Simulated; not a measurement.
CH3BClFO: several calculations on one system

**1. Relaxation**

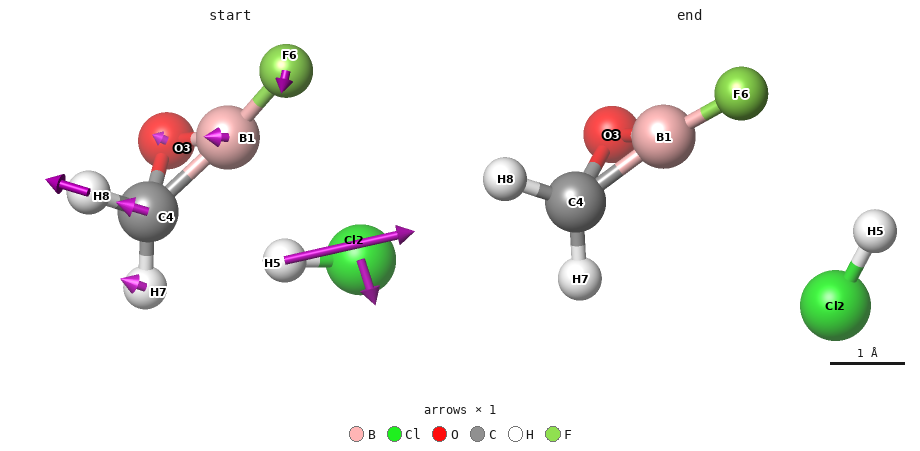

The structure of CH3BClFO (started from a transition state, displaced along its imaginary mode) before (left) and after (right) a relaxation, at one scale. The purple arrows give the displacements, at their true length.

A ball-and-stick model, seen at a tilt.

Computed with an electronic-structure code, RKS PBE0-D4/def2-TZVP. Settings: force threshold 0.005 eV/Å; at most 200 steps.

Q: What changed between the two?

A: After 31 accepted moves (38 points after the start) the energy has fallen by 77.7 kJ/mol. The largest force component goes from 4 to 0.0017 eV/Å. The line search rejected the trial steps at points 10, 15, 19, 22, 27, 33, 34 of the run, counted from 0. The forces were under the threshold at step 35 (counted from 0), but the run went on from there. The atom that moves furthest after the best rigid fit is H5 (1.83 Å). By element the largest moves are H 1.83 Å, Cl 0.66 Å, C 0.47 Å, B 0.35 Å, F 0.32 Å, O 0.22 Å. Near-neighbour distances that change, for instance: B1–Cl2 2.493 → 3.337 Å, Cl2–H5 1.176 → 1.280 Å, O3–C4 1.503 → 1.532 Å, B1–F6 1.336 → 1.311 Å. Among the angles between lasting bonds that change: B1–C4–H7 130.6° → 122.2°, B1–C4–H8 114.7° → 122.8°, C4–B1–F6 151.4° → 157.0°. Cost: 2.7 min on 4 threads of Intel Xeon @ 2.50GHz (shared host).

**2. Relaxation**

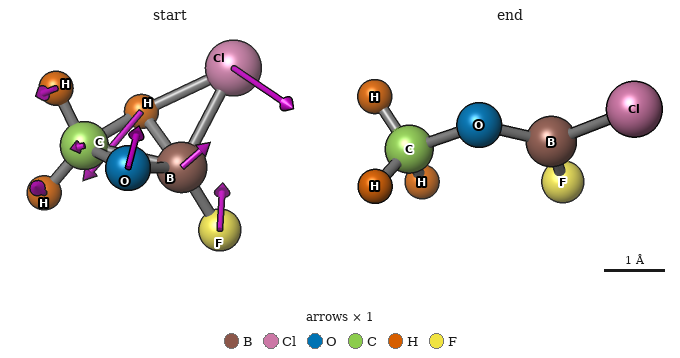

The structure of CH₃BClFO (started from a transition state, displaced along its imaginary mode) before (left) and after (right) a relaxation, at one scale. The purple arrows give the displacements, at their true length.

The picture is a ball-and-stick view, seen face on.

Level of theory: RKS PBE0-D4/def2-TZVP.

Input
```yaml
crystal:
  periodic: [false, false, false]
  atoms:
    - {symbol: B, position_ang: [-0.076518, -0.773438, 0.383006]}
    - {symbol: Cl, position_ang: [1.492827, -1.405841, -0.613894]}
    - {symbol: O, position_ang: [0.044773, 0.298034, 1.240714]}
    - {symbol: C, position_ang: [-0.183965, 0.855671, -0.065626]}
    - {symbol: H, position_ang: [0.343351, -0.102187, -0.803096]}
    - {symbol: F, position_ang: [-1.046130, -1.685301, 0.404512]}
    - {symbol: H, position_ang: [0.615742, 1.516054, -0.389048]}
    - {symbol: H, position_ang: [-1.190181, 1.297109, -0.156469]}
basis:
  gaussian: {orbitals: def2-TZVP}
hamiltonian: {xc: pbe0, dispersion: d4}
relax: {f_tol: 0.005, max_steps: 200}
```

Command:
```bash
dft run in.yaml --threads 4 --pin off --events-out ev --progress --plain --max-ram 9574MiB
```

Summarise the run.

Answer. After 36 accepted moves (43 points after the start) the energy has fallen by 2.710 eV. Largest force component: 1.9 eV/Å at the start, 0.0046 eV/Å at the end. The line search rejected the trial steps at points 13, 18, 21, 24, 25, 28, 36 of the run, counted from 0. Cl2 moves most after the best rigid fit: 1.84 Å. By element the largest moves are Cl 1.84 Å, H 1.60 Å, F 1.07 Å, O 0.97 Å, B 0.67 Å, C 0.29 Å. Among the contacts that change: Cl2–H5 1.748 → 4.296 Å, B1–H5 1.426 → 2.548 Å, B1–C4 1.693 → 2.417 Å, C4–H5 1.319 → 1.091 Å. Bonds break, among them: B1–H5 (1.43 → 2.55 Å). Among the angles between lasting bonds that change: B1–O3–C4 73.9° → 122.7°, H5–C4–H7 88.9° → 109.6°, H5–C4–H8 127.6° → 109.6°. Among other motions, torsion angles change about B1–O3 by about 105°.

**3. Reaction**

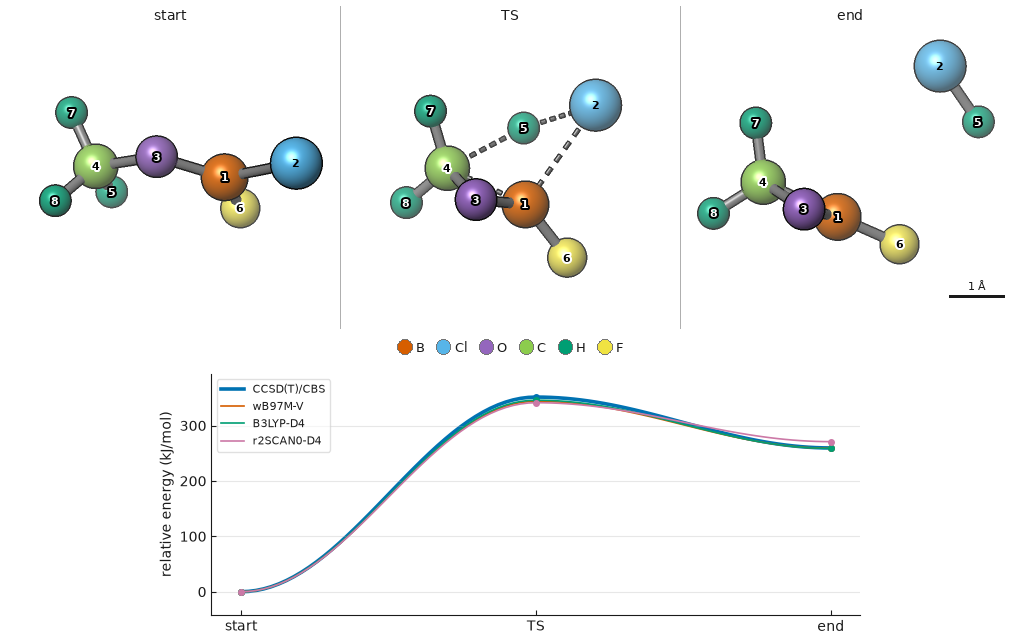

A reaction step of CH3BClFO, with its energy diagram. A ball-and-stick model, seen face on. Dashed sticks mark bonds that form or break.

Stationary points at PBE0-D4/def2-TZVP, single-point energies with CCSD(T)/CBS, wB97M-V, B3LYP-D4, r2SCAN0-D4 (def2-TZVPP where no basis is named). The energies are electronic, without zero-point or thermal terms, and both ends are the minima reached downhill from the saddle, with any fragments still in contact. CCSD(T)/CBS stands for a frozen-core estimate: MP2 correlation extrapolated from def2-TZVPP and def2-QZVPP, CCSD(T) minus MP2 from the smaller set.

Question: Describe the step and its energetics.

Answer: Counted by bonded pieces, the start holds CH₃BClFO and the end holds CH₂BFO + HCl. From the start over the saddle to the end, bonds form: B1–C4 (2.42 → 1.59 → 1.50 Å), Cl2–H5 (4.30 → 1.46 → 1.28 Å). Bonds break: B1–Cl2 (1.75 → 2.23 → 3.34 Å), C4–H5 (1.09 → 1.65 → 4.11 Å). The saddle has one imaginary mode, 860i cm⁻¹. With CCSD(T)/CBS the barrier is 351.4 kJ/mol from the start and 91.8 kJ/mol from the end, and the end lies 259.5 kJ/mol above the start. By Pauling bond orders of the changing bonds the saddle lies closer to the end, the higher end, as Hammond's postulate suggests.

```
      level  barrier from the start (kJ/mol)  barrier from the end (kJ/mol)  the end less the start (kJ/mol)
CCSD(T)/CBS                            351.4                           91.8                            259.5
    wB97M-V                            343.8                           84.8                            259.0
   B3LYP-D4                            345.8                           87.0                            258.8
 r2SCAN0-D4                            341.2                           70.3                            270.9
```

Against CCSD(T)/CBS, B3LYP-D4 comes closest on the barrier from the start (−5.6 kJ/mol) and r2SCAN0-D4 misses most (−10.2 kJ/mol).
